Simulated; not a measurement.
## Molecular dynamics, with input and output: CH7FGe2 (part 1 of 5)

The run: molecular dynamics of CH7FGe2. Method and program: RHF/def2-SVP.

It belongs to a series of runs on one base structure; here: dynamics from the last frame of an earlier run.

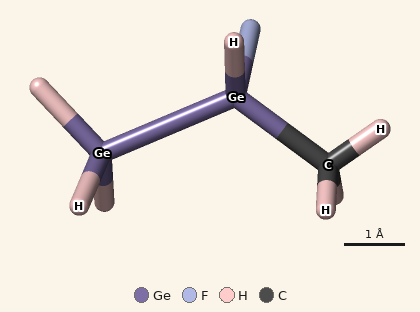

Fig. 1: The structure as given in the input (stick view, seen on its broad side). Sticks mark near contacts.

Input:
```yaml
crystal:
  periodic: [false, false, false]
  atoms:
    - { symbol: Ge, position_ang: [0.034772, -0.141785, 0.029864] }
    - { symbol: F, position_ang: [0.239457, -0.49168, 1.737626] }
    - { symbol: Ge, position_ang: [2.353151, 0.096771, -0.860858] }
    - { symbol: H, position_ang: [3.043813, -1.264877, -0.775543] }
    - { symbol: H, position_ang: [2.268569, 0.575228, -2.319065] }
    - { symbol: H, position_ang: [3.111429, 1.187605, -0.10087] }
    - { symbol: H, position_ang: [-0.662927, 1.227295, 0.061197] }
    - { symbol: C, position_ang: [-1.136025, -1.541789, -0.652759] }
    - { symbol: H, position_ang: [-2.073413, -1.504233, -0.106941] }
    - { symbol: H, position_ang: [-1.343414, -1.419388, -1.715585] }
    - { symbol: H, position_ang: [-0.685808, -2.523691, -0.496644] }
basis:
  gaussian: { orbitals: def2-SVP }
hamiltonian:
  xc: hf
md:
  timestep: 0.25
  n_steps: 150
  ensemble: nve_milne
  temperature: 50.0
  initial_velocities: maxwell_boltzmann
  seed: 314382
```

Command:
```bash
dft run input.yaml --threads 2 --pin off --max-ram 3072MiB --backend cpu --events-out ev --progress --plain --runs-dir out
```

Log:
```
Engine: dft, aarch64-unknown-linux-gnu
Functional definition: HF
  exchange = exact_x
  correlation = 0
1364 factors; integrals over basis functions are off by at most 5.3e-4 eV
mean field evaluation 1: about -116775.3701 eV, gradient 3.4e1 eV
mean field evaluation 2: about -116775.4114 eV, gradient 3.4e1 eV
mean field evaluation 4: about -116778.1700 eV, gradient 3.1e0 eV
mean field evaluation 8: about -116778.2118 eV, gradient 1.5e-4 eV
mean field -116778.21184132 eV, -4291.5201300534 hartree, gradient 1.8e-5 eV, S^2 0.000000; 0 other end points of the search recorded, 0 dependent functions left out
the calculation of the forces begins
reference -116778.21184132 eV, -4291.5201300534 hartree; 43, 43 occupied and 84, 84 virtual orbitals, 1364 factors
md step     0: t =     0.00 fs  T =    50.0 K  F+E_penalty+E_count = -116778.21184132 eV  E_kin = 0.058167 eV  conserved = -116778.15367432 eV  (34 SCF iters)
these checks for a lower state are left out or cut short: starts, cluster_reference, orbital_swaps, neighbouring_geometries, increment
1364 factors; integrals over basis functions are off by at most 5.3e-4 eV
mean field evaluation 16: about -116778.2120 eV, gradient 1.6e-5 eV
mean field -116778.21204070 eV, -4291.5201373807 hartree, gradient 1.6e-5 eV, S^2 0.000000; 0 other end points of the search recorded, 0 dependent functions left out
the calculation of the forces begins
reference -116778.21204070 eV, -4291.5201373807 hartree; 43, 43 occupied and 84, 84 virtual orbitals, 1364 factors
md step     1: t =     0.25 fs  T =    50.2 K  F+E_penalty+E_count = -116778.21204070 eV  E_kin = 0.058367 eV  conserved = -116778.15367398 eV  (25 SCF iters)
[... from here on the SCF iterations and repeated set-up lines of each step are left out, up to the last step ...]
md step     2: t =     0.50 fs  T =    50.2 K  F+E_penalty+E_count = -116778.21210209 eV  E_kin = 0.058428 eV  conserved = -116778.15367428 eV  (25 SCF iters)
md step     3: t =     0.75 fs  T =    50.2 K  F+E_penalty+E_count = -116778.21203732 eV  E_kin = 0.058363 eV  conserved = -116778.15367429 eV  (26 SCF iters)
md step     4: t =     1.00 fs  T =    50.0 K  F+E_penalty+E_count = -116778.21186503 eV  E_kin = 0.058191 eV  conserved = -116778.15367420 eV  (26 SCF iters)
md step     5: t =     1.25 fs  T =    49.8 K  F+E_penalty+E_count = -116778.21160828 eV  E_kin = 0.057934 eV  conserved = -116778.15367417 eV  (26 SCF iters)
md step     6: t =     1.50 fs  T =    49.5 K  F+E_penalty+E_count = -116778.21129407 eV  E_kin = 0.057620 eV  conserved = -116778.15367433 eV  (26 SCF iters)
md step     7: t =     1.75 fs  T =    49.2 K  F+E_penalty+E_count = -116778.21095154 eV  E_kin = 0.057277 eV  conserved = -116778.15367422 eV  (26 SCF iters)
md step     8: t =     2.00 fs  T =    48.9 K  F+E_penalty+E_count = -116778.21061037 eV  E_kin = 0.056936 eV  conserved = -116778.15367420 eV  (26 SCF iters)
md step     9: t =     2.25 fs  T =    48.7 K  F+E_penalty+E_count = -116778.21029917 eV  E_kin = 0.056625 eV  conserved = -116778.15367430 eV  (26 SCF iters)
md step    10: t =     2.50 fs  T =    48.5 K  F+E_penalty+E_count = -116778.21004383 eV  E_kin = 0.056370 eV  conserved = -116778.15367425 eV  (26 SCF iters)
md step    11: t =     2.75 fs  T =    48.3 K  F+E_penalty+E_count = -116778.20986613 eV  E_kin = 0.056192 eV  conserved = -116778.15367424 eV  (26 SCF iters)
md step    12: t =     3.00 fs  T =    48.2 K  F+E_penalty+E_count = -116778.20978256 eV  E_kin = 0.056108 eV  conserved = -116778.15367428 eV  (26 SCF iters)
md step    13: t =     3.25 fs  T =    48.2 K  F+E_penalty+E_count = -116778.20980335 eV  E_kin = 0.056129 eV  conserved = -116778.15367427 eV  (26 SCF iters)
md step    14: t =     3.50 fs  T =    48.4 K  F+E_penalty+E_count = -116778.20993201 eV  E_kin = 0.056258 eV  conserved = -116778.15367427 eV  (26 SCF iters)
md step    15: t =     3.75 fs  T =    48.6 K  F+E_penalty+E_count = -116778.21016503 eV  E_kin = 0.056491 eV  conserved = -116778.15367416 eV  (26 SCF iters)
md step    16: t =     4.00 fs  T =    48.8 K  F+E_penalty+E_count = -116778.21049248 eV  E_kin = 0.056818 eV  conserved = -116778.15367421 eV  (26 SCF iters)
md step    17: t =     4.25 fs  T =    49.2 K  F+E_penalty+E_count = -116778.21089817 eV  E_kin = 0.057224 eV  conserved = -116778.15367421 eV  (26 SCF iters)
md step    18: t =     4.50 fs  T =    49.6 K  F+E_penalty+E_count = -116778.21136099 eV  E_kin = 0.057687 eV  conserved = -116778.15367413 eV  (25 SCF iters)
md step    19: t =     4.75 fs  T =    50.0 K  F+E_penalty+E_count = -116778.21185607 eV  E_kin = 0.058182 eV  conserved = -116778.15367422 eV  (25 SCF iters)
md step    20: t =     5.00 fs  T =    50.4 K  F+E_penalty+E_count = -116778.21235636 eV  E_kin = 0.058682 eV  conserved = -116778.15367423 eV  (25 SCF iters)
md step    21: t =     5.25 fs  T =    50.9 K  F+E_penalty+E_count = -116778.21283418 eV  E_kin = 0.059160 eV  conserved = -116778.15367410 eV  (25 SCF iters)
md step    22: t =     5.50 fs  T =    51.2 K  F+E_penalty+E_count = -116778.21326278 eV  E_kin = 0.059589 eV  conserved = -116778.15367423 eV  (25 SCF iters)
md step    23: t =     5.75 fs  T =    51.5 K  F+E_penalty+E_count = -116778.21361785 eV  E_kin = 0.059944 eV  conserved = -116778.15367425 eV  (25 SCF iters)
md step    24: t =     6.00 fs  T =    51.8 K  F+E_penalty+E_count = -116778.21387875 eV  E_kin = 0.060205 eV  conserved = -116778.15367410 eV  (25 SCF iters)
md step    25: t =     6.25 fs  T =    51.9 K  F+E_penalty+E_count = -116778.21402942 eV  E_kin = 0.060355 eV  conserved = -116778.15367419 eV  (26 SCF iters)
md step    26: t =     6.50 fs  T =    51.9 K  F+E_penalty+E_count = -116778.21405916 eV  E_kin = 0.060385 eV  conserved = -116778.15367424 eV  (36 SCF iters)
md step    27: t =     6.75 fs  T =    51.8 K  F+E_penalty+E_count = -116778.21396252 eV  E_kin = 0.060288 eV  conserved = -116778.15367409 eV  (25 SCF iters)
md step    28: t =     7.00 fs  T =    51.6 K  F+E_penalty+E_count = -116778.21373953 eV  E_kin = 0.060065 eV  conserved = -116778.15367422 eV  (26 SCF iters)
md step    29: t =     7.25 fs  T =    51.3 K  F+E_penalty+E_count = -116778.21339514 eV  E_kin = 0.059721 eV  conserved = -116778.15367424 eV  (26 SCF iters)
md step    30: t =     7.50 fs  T =    50.9 K  F+E_penalty+E_count = -116778.21293864 eV  E_kin = 0.059265 eV  conserved = -116778.15367412 eV  (26 SCF iters)
md step    31: t =     7.75 fs  T =    50.5 K  F+E_penalty+E_count = -116778.21238290 eV  E_kin = 0.058709 eV  conserved = -116778.15367421 eV  (26 SCF iters)
md step    32: t =     8.00 fs  T =    49.9 K  F+E_penalty+E_count = -116778.21174353 eV  E_kin = 0.058069 eV  conserved = -116778.15367423 eV  (25 SCF iters)
md step    33: t =     8.25 fs  T =    49.3 K  F+E_penalty+E_count = -116778.21103801 eV  E_kin = 0.057364 eV  conserved = -116778.15367415 eV  (25 SCF iters)
md step    34: t =     8.50 fs  T =    48.7 K  F+E_penalty+E_count = -116778.21028501 eV  E_kin = 0.056611 eV  conserved = -116778.15367421 eV  (25 SCF iters)
md step    35: t =     8.75 fs  T =    48.0 K  F+E_penalty+E_count = -116778.20950362 eV  E_kin = 0.055829 eV  conserved = -116778.15367421 eV  (26 SCF iters)
md step    36: t =     9.00 fs  T =    47.3 K  F+E_penalty+E_count = -116778.20871282 eV  E_kin = 0.055039 eV  conserved = -116778.15367419 eV  (26 SCF iters)
md step    37: t =     9.25 fs  T =    46.6 K  F+E_penalty+E_count = -116778.20793095 eV  E_kin = 0.054257 eV  conserved = -116778.15367412 eV  (26 SCF iters)
md step    38: t =     9.50 fs  T =    46.0 K  F+E_penalty+E_count = -116778.20717551 eV  E_kin = 0.053501 eV  conserved = -116778.15367412 eV  (26 SCF iters)
md step    39: t =     9.75 fs  T =    45.4 K  F+E_penalty+E_count = -116778.20646236 eV  E_kin = 0.052788 eV  conserved = -116778.15367415 eV  (26 SCF iters)
md step    40: t =    10.00 fs  T =    44.8 K  F+E_penalty+E_count = -116778.20580570 eV  E_kin = 0.052132 eV  conserved = -116778.15367410 eV  (26 SCF iters)
md step    41: t =    10.25 fs  T =    44.3 K  F+E_penalty+E_count = -116778.20521758 eV  E_kin = 0.051544 eV  conserved = -116778.15367404 eV  (26 SCF iters)
md step    42: t =    10.50 fs  T =    43.9 K  F+E_penalty+E_count = -116778.20470775 eV  E_kin = 0.051034 eV  conserved = -116778.15367411 eV  (26 SCF iters)
md step    43: t =    10.75 fs  T =    43.5 K  F+E_penalty+E_count = -116778.20428314 eV  E_kin = 0.050609 eV  conserved = -116778.15367404 eV  (26 SCF iters)
md step    44: t =    11.00 fs  T =    43.2 K  F+E_penalty+E_count = -116778.20394777 eV  E_kin = 0.050274 eV  conserved = -116778.15367403 eV  (26 SCF iters)
md step    45: t =    11.25 fs  T =    43.0 K  F+E_penalty+E_count = -116778.20370261 eV  E_kin = 0.050028 eV  conserved = -116778.15367412 eV  (26 SCF iters)
md step    46: t =    11.50 fs  T =    42.9 K  F+E_penalty+E_count = -116778.20354545 eV  E_kin = 0.049871 eV  conserved = -116778.15367401 eV  (26 SCF iters)
md step    47: t =    11.75 fs  T =    42.8 K  F+E_penalty+E_count = -116778.20347109 eV  E_kin = 0.049797 eV  conserved = -116778.15367400 eV  (26 SCF iters)
md step    48: t =    12.00 fs  T =    42.8 K  F+E_penalty+E_count = -116778.20347133 eV  E_kin = 0.049797 eV  conserved = -116778.15367410 eV  (26 SCF iters)
md step    49: t =    12.25 fs  T =    42.9 K  F+E_penalty+E_count = -116778.20353566 eV  E_kin = 0.049861 eV  conserved = -116778.15367431 eV  (26 SCF iters)
md step    50: t =    12.50 fs  T =    43.0 K  F+E_penalty+E_count = -116778.20365040 eV  E_kin = 0.049976 eV  conserved = -116778.15367430 eV  (25 SCF iters)
md step    51: t =    12.75 fs  T =    43.1 K  F+E_penalty+E_count = -116778.20380096 eV  E_kin = 0.050127 eV  conserved = -116778.15367439 eV  (25 SCF iters)
md step    52: t =    13.00 fs  T =    43.2 K  F+E_penalty+E_count = -116778.20397111 eV  E_kin = 0.050297 eV  conserved = -116778.15367432 eV  (25 SCF iters)
md step    53: t =    13.25 fs  T =    43.4 K  F+E_penalty+E_count = -116778.20414388 eV  E_kin = 0.050470 eV  conserved = -116778.15367430 eV  (25 SCF iters)
md step    54: t =    13.50 fs  T =    43.5 K  F+E_penalty+E_count = -116778.20430218 eV  E_kin = 0.050628 eV  conserved = -116778.15367437 eV  (25 SCF iters)
md step    55: t =    13.75 fs  T =    43.6 K  F+E_penalty+E_count = -116778.20442938 eV  E_kin = 0.050755 eV  conserved = -116778.15367432 eV  (35 SCF iters)
md step    56: t =    14.00 fs  T =    43.7 K  F+E_penalty+E_count = -116778.20451002 eV  E_kin = 0.050836 eV  conserved = -116778.15367431 eV  (25 SCF iters)
md step    57: t =    14.25 fs  T =    43.7 K  F+E_penalty+E_count = -116778.20453043 eV  E_kin = 0.050856 eV  conserved = -116778.15367435 eV  (26 SCF iters)
md step    58: t =    14.50 fs  T =    43.7 K  F+E_penalty+E_count = -116778.20447954 eV  E_kin = 0.050805 eV  conserved = -116778.15367441 eV  (25 SCF iters)
md step    59: t =    14.75 fs  T =    43.6 K  F+E_penalty+E_count = -116778.20434908 eV  E_kin = 0.050675 eV  conserved = -116778.15367440 eV  (25 SCF iters)
md step    60: t =    15.00 fs  T =    43.4 K  F+E_penalty+E_count = -116778.20413476 eV  E_kin = 0.050460 eV  conserved = -116778.15367442 eV  (26 SCF iters)
md step    61: t =    15.25 fs  T =    43.1 K  F+E_penalty+E_count = -116778.20383626 eV  E_kin = 0.050162 eV  conserved = -116778.15367440 eV  (25 SCF iters)
md step    62: t =    15.50 fs  T =    42.8 K  F+E_penalty+E_count = -116778.20345777 eV  E_kin = 0.049783 eV  conserved = -116778.15367439 eV  (25 SCF iters)
md step    63: t =    15.75 fs  T =    42.4 K  F+E_penalty+E_count = -116778.20300795 eV  E_kin = 0.049334 eV  conserved = -116778.15367439 eV  (25 SCF iters)
md step    64: t =    16.00 fs  T =    42.0 K  F+E_penalty+E_count = -116778.20249987 eV  E_kin = 0.048825 eV  conserved = -116778.15367440 eV  (25 SCF iters)
md step    65: t =    16.25 fs  T =    41.5 K  F+E_penalty+E_count = -116778.20195062 eV  E_kin = 0.048276 eV  conserved = -116778.15367440 eV  (25 SCF iters)
md step    66: t =    16.50 fs  T =    41.0 K  F+E_penalty+E_count = -116778.20138067 eV  E_kin = 0.047706 eV  conserved = -116778.15367439 eV  (25 SCF iters)
md step    67: t =    16.75 fs  T =    40.5 K  F+E_penalty+E_count = -116778.20081285 eV  E_kin = 0.047138 eV  conserved = -116778.15367436 eV  (25 SCF iters)
md step    68: t =    17.00 fs  T =    40.1 K  F+E_penalty+E_count = -116778.20027154 eV  E_kin = 0.046597 eV  conserved = -116778.15367436 eV  (25 SCF iters)
md step    69: t =    17.25 fs  T =    39.6 K  F+E_penalty+E_count = -116778.19978101 eV  E_kin = 0.046107 eV  conserved = -116778.15367434 eV  (25 SCF iters)
md step    70: t =    17.50 fs  T =    39.3 K  F+E_penalty+E_count = -116778.19936435 eV  E_kin = 0.045690 eV  conserved = -116778.15367437 eV  (25 SCF iters)
md step    71: t =    17.75 fs  T =    39.0 K  F+E_penalty+E_count = -116778.19904209 eV  E_kin = 0.045368 eV  conserved = -116778.15367438 eV  (25 SCF iters)
md step    72: t =    18.00 fs  T =    38.8 K  F+E_penalty+E_count = -116778.19883082 eV  E_kin = 0.045157 eV  conserved = -116778.15367412 eV  (25 SCF iters)
md step    73: t =    18.25 fs  T =    38.7 K  F+E_penalty+E_count = -116778.19874308 eV  E_kin = 0.045069 eV  conserved = -116778.15367414 eV  (25 SCF iters)
md step    74: t =    18.50 fs  T =    38.8 K  F+E_penalty+E_count = -116778.19878539 eV  E_kin = 0.045111 eV  conserved = -116778.15367421 eV  (25 SCF iters)
md step    75: t =    18.75 fs  T =    38.9 K  F+E_penalty+E_count = -116778.19895847 eV  E_kin = 0.045284 eV  conserved = -116778.15367420 eV  (26 SCF iters)
md step    76: t =    19.00 fs  T =    39.2 K  F+E_penalty+E_count = -116778.19925734 eV  E_kin = 0.045583 eV  conserved = -116778.15367421 eV  (25 SCF iters)
md step    77: t =    19.25 fs  T =    39.5 K  F+E_penalty+E_count = -116778.19967133 eV  E_kin = 0.045997 eV  conserved = -116778.15367422 eV  (25 SCF iters)
md step    78: t =    19.50 fs  T =    40.0 K  F+E_penalty+E_count = -116778.20018468 eV  E_kin = 0.046510 eV  conserved = -116778.15367420 eV  (25 SCF iters)
md step    79: t =    19.75 fs  T =    40.5 K  F+E_penalty+E_count = -116778.20077730 eV  E_kin = 0.047103 eV  conserved = -116778.15367421 eV  (25 SCF iters)
md step    80: t =    20.00 fs  T =    41.0 K  F+E_penalty+E_count = -116778.20142577 eV  E_kin = 0.047752 eV  conserved = -116778.15367422 eV  (24 SCF iters)
md step    81: t =    20.25 fs  T =    41.6 K  F+E_penalty+E_count = -116778.20210443 eV  E_kin = 0.048430 eV  conserved = -116778.15367422 eV  (25 SCF iters)
md step    82: t =    20.50 fs  T =    42.2 K  F+E_penalty+E_count = -116778.20278654 eV  E_kin = 0.049112 eV  conserved = -116778.15367422 eV  (26 SCF iters)
md step    83: t =    20.75 fs  T =    42.8 K  F+E_penalty+E_count = -116778.20344555 eV  E_kin = 0.049771 eV  conserved = -116778.15367424 eV  (35 SCF iters)
md step    84: t =    21.00 fs  T =    43.3 K  F+E_penalty+E_count = -116778.20405626 eV  E_kin = 0.050382 eV  conserved = -116778.15367421 eV  (26 SCF iters)
md step    85: t =    21.25 fs  T =    43.8 K  F+E_penalty+E_count = -116778.20459598 eV  E_kin = 0.050922 eV  conserved = -116778.15367423 eV  (26 SCF iters)
md step    86: t =    21.50 fs  T =    44.2 K  F+E_penalty+E_count = -116778.20504561 eV  E_kin = 0.051371 eV  conserved = -116778.15367424 eV  (26 SCF iters)
md step    87: t =    21.75 fs  T =    44.5 K  F+E_penalty+E_count = -116778.20539055 eV  E_kin = 0.051716 eV  conserved = -116778.15367420 eV  (26 SCF iters)
md step    88: t =    22.00 fs  T =    44.7 K  F+E_penalty+E_count = -116778.20562140 eV  E_kin = 0.051947 eV  conserved = -116778.15367424 eV  (26 SCF iters)
md step    89: t =    22.25 fs  T =    44.8 K  F+E_penalty+E_count = -116778.20573453 eV  E_kin = 0.052060 eV  conserved = -116778.15367425 eV  (26 SCF iters)
md step    90: t =    22.50 fs  T =    44.7 K  F+E_penalty+E_count = -116778.20573223 eV  E_kin = 0.052058 eV  conserved = -116778.15367420 eV  (26 SCF iters)
md step    91: t =    22.75 fs  T =    44.7 K  F+E_penalty+E_count = -116778.20562269 eV  E_kin = 0.051948 eV  conserved = -116778.15367425 eV  (25 SCF iters)
md step    92: t =    23.00 fs  T =    44.5 K  F+E_penalty+E_count = -116778.20541943 eV  E_kin = 0.051745 eV  conserved = -116778.15367413 eV  (25 SCF iters)
md step    93: t =    23.25 fs  T =    44.2 K  F+E_penalty+E_count = -116778.20514115 eV  E_kin = 0.051467 eV  conserved = -116778.15367406 eV  (25 SCF iters)
md step    94: t =    23.50 fs  T =    44.0 K  F+E_penalty+E_count = -116778.20480996 eV  E_kin = 0.051136 eV  conserved = -116778.15367413 eV  (26 SCF iters)
md step    95: t =    23.75 fs  T =    43.6 K  F+E_penalty+E_count = -116778.20445071 eV  E_kin = 0.050777 eV  conserved = -116778.15367414 eV  (26 SCF iters)
md step    96: t =    24.00 fs  T =    43.3 K  F+E_penalty+E_count = -116778.20408953 eV  E_kin = 0.050415 eV  conserved = -116778.15367406 eV  (24 SCF iters)
md step    97: t =    24.25 fs  T =    43.0 K  F+E_penalty+E_count = -116778.20375241 eV  E_kin = 0.050078 eV  conserved = -116778.15367416 eV  (24 SCF iters)
md step    98: t =    24.50 fs  T =    42.8 K  F+E_penalty+E_count = -116778.20346411 eV  E_kin = 0.049790 eV  conserved = -116778.15367444 eV  (24 SCF iters)
md step    99: t =    24.75 fs  T =    42.6 K  F+E_penalty+E_count = -116778.20324570 eV  E_kin = 0.049571 eV  conserved = -116778.15367421 eV  (24 SCF iters)
md step   100: t =    25.00 fs  T =    42.5 K  F+E_penalty+E_count = -116778.20311564 eV  E_kin = 0.049441 eV  conserved = -116778.15367432 eV  (24 SCF iters)
md step   101: t =    25.25 fs  T =    42.5 K  F+E_penalty+E_count = -116778.20308710 eV  E_kin = 0.049413 eV  conserved = -116778.15367432 eV  (25 SCF iters)
md step   102: t =    25.50 fs  T =    42.5 K  F+E_penalty+E_count = -116778.20316818 eV  E_kin = 0.049494 eV  conserved = -116778.15367423 eV  (25 SCF iters)
md step   103: t =    25.75 fs  T =    42.7 K  F+E_penalty+E_count = -116778.20336163 eV  E_kin = 0.049687 eV  conserved = -116778.15367434 eV  (25 SCF iters)
```

Cost: the run behind this (11 atoms in its input) took 6.7 min on 2 threads of Arm Neoverse V1, with a peak memory of 0.33 GiB. The host was shared with other jobs. The program was a development build.
